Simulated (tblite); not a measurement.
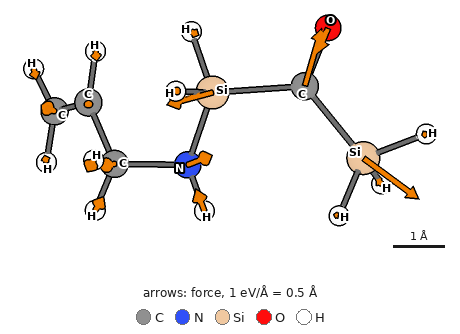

Starting geometry of C4H11NOSi2 with the computed forces as orange arrows. A ball-and-stick model, seen from a free direction.

All numbers below come from GFN2-xTB geometry optimisation, gas phase in tblite 0.8.0. 

Question: Is this structure relaxed? If not, where do the atoms go?

Answer: It isn't relaxed: the largest force vector, on a Si atom, is 2.76 eV/Å. The final displacements have little in common with the starting forces (cosine between the two patterns 0.15). An H atom moves most after the best rigid fit: 1.01 Å. By element the largest moves are H 1.01 Å, O 0.56 Å, N 0.43 Å, Si 0.41 Å, C 0.30 Å. Some distances before and after: C–Si 1.835 → 1.927 Å, N–Si 1.782 → 1.712 Å, H–N 1.043 → 1.009 Å, C–O 1.241 → 1.218 Å. Among the angles between lasting bonds that change: C–N–Si 108.0° → 126.7°, C–C–H 123.2° → 114.8°, N–Si–C 112.6° → 104.5°. Among other motions, groups turn about C–Si by about 35°, C–Si by about 25°. After 147 geometry steps the energy has fallen by 0.734 eV. Cost: 2.1 s on 1 thread of Arm Neoverse N1 (shared host).
